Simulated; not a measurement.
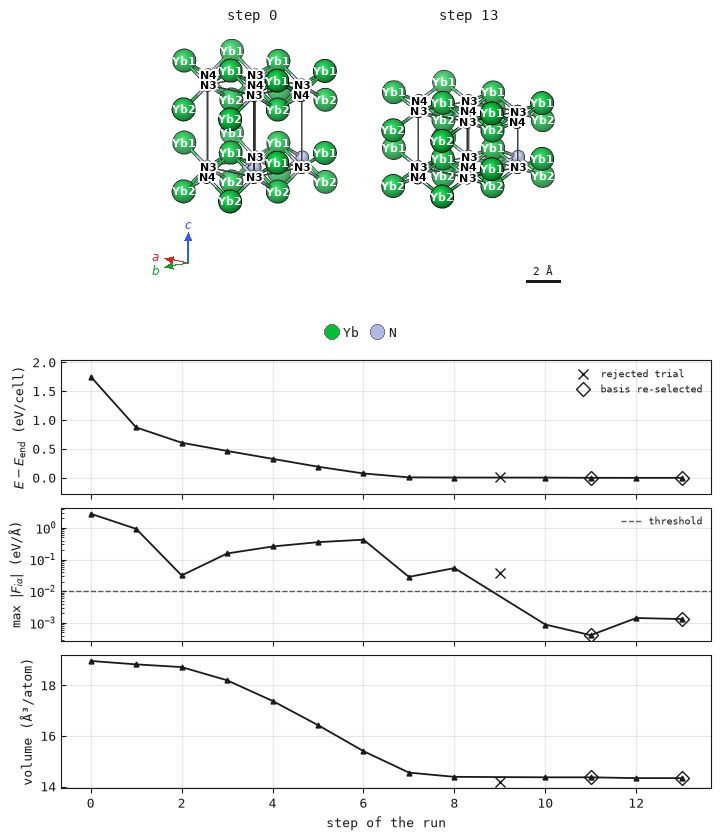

First and last geometry of a relaxation of solid YbN (built on the PbO type), with the history of the run. The picture is a ball-and-stick view of the cell of the calculation, seen from a free direction.

These are results of an electronic-structure code, DFT PBEsol, scalar-relativistic, plane waves, PAW, not measurements. Set-up: plane-wave cutoff 420 eV; k-point mesh 8 × 8 × 6; occupations gaussian; smearing width 0.05 eV; collinear spin; cell and atoms relaxed; force threshold 0.01 eV/Å; at most 60 steps.

Q: Read the history and describe the run.

A: It converged. The energy falls by 1.754 eV per cell of the calculation in 10 accepted moves (13 points after the start). Largest force component: 2.8 eV/Å at the start, 0.0013 eV/Å at the end. The pressure goes from −8.10 to 0.00 GPa. The line search rejected the trial step at point 9 of the run. At 2 points the geometry stayed and the basis and grid were re-selected for the new cell (energy shift of 4.1 meV per cell of the calculation at most each time). The largest moves relative to the cell, 0.034 Å, are those of Yb1 and Yb2. Yb2 goes along −c. N stays in place. Cell: a = b 3.920 → 4.133 Å (+5.5 %), c 4.939 → 3.356 Å (−32.1 %). Volume −24.4 %. Near-neighbour distances that change, for instance: Yb1–Yb1 4.939 → 3.356 Å, Yb1–Yb2 3.800 → 3.381 Å, Yb1–Yb2 (another image) 3.627 → 3.360 Å, Yb1–N3 2.282 → 2.227 Å. Among the angles between lasting bonds that change: N3–Yb1–N3 118.3° → 136.3°, Yb1–N3–Yb1 118.3° → 136.3°, N3–Yb1–N4 74.8° → 82.0°. The space group stays P4/nmm (No. 129). The program noted that the starting moments weren't kept.

```
step  E − E(0), meV/atom  largest force component, eV/Å  pressure, GPa  volume, Å³/atom                      note
   0                0.00                         2.8085          -8.10           18.971                          
   1             -220.06                         0.9336          -1.11           18.836                          
   2             -286.38                         0.0317           0.23           18.728                          
   3             -321.96                         0.1559          -0.70           18.206                          
   4             -356.21                         0.2594          -1.12           17.389                          
   5             -390.34                         0.3554          -0.90           16.432                          
   6             -419.51                         0.4255          -0.02           15.402                          
   7             -436.48                         0.0285          -0.44           14.553                          
   8             -437.24                         0.0540          -0.12           14.385                          
   9             -437.05                         0.0380           1.49           14.166                  rejected
  10             -437.49                         0.0009           0.00           14.367                          
  11             -438.50                         0.0004           0.05           14.367  same geometry, new basis
  12             -438.63                         0.0014           0.01           14.335                          
  13             -438.59                         0.0013           0.00           14.335  same geometry, new basis
```

Limits of the set-up: 4f states are treated without a Hubbard U.

The PBEsol cell relaxation behind this (4 atoms in its input) took 4.2 min on 4 threads (processor not recorded). The program was a development build.
